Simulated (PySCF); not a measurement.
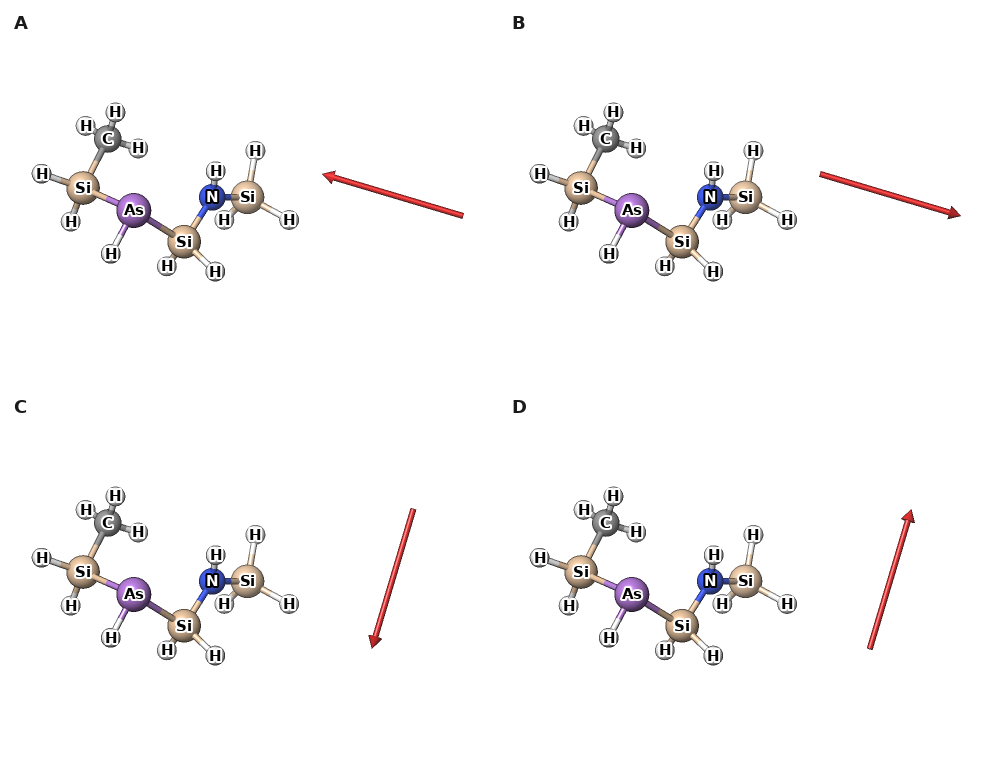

The same molecule four times, each with an arrow. The geometry was computed by an optimisation with GFN2-xTB. No frequency run is at hand to confirm it as a minimum. Method: CAM-B3LYP/def2-SVPD, gas phase (PySCF 2.14.0).

Which arrow points along the dipole moment, from the negative to the positive end?

Answer. D. The dipole moment is 0.65 D.

The geometry is semi-empirical. Around As, Si such bond lengths and angles can be off by a tenth of an ångström or more and by several degrees, and values that hang on the shape move with them.

Time and hardware: the TDDFT CAM-B3LYP/def2-SVPD run behind this (18 atoms in its input) took 92 s (wall time) on one thread of Arm Neoverse V1, with a peak memory of 1.2 GiB. The host was shared, so the time is rough.
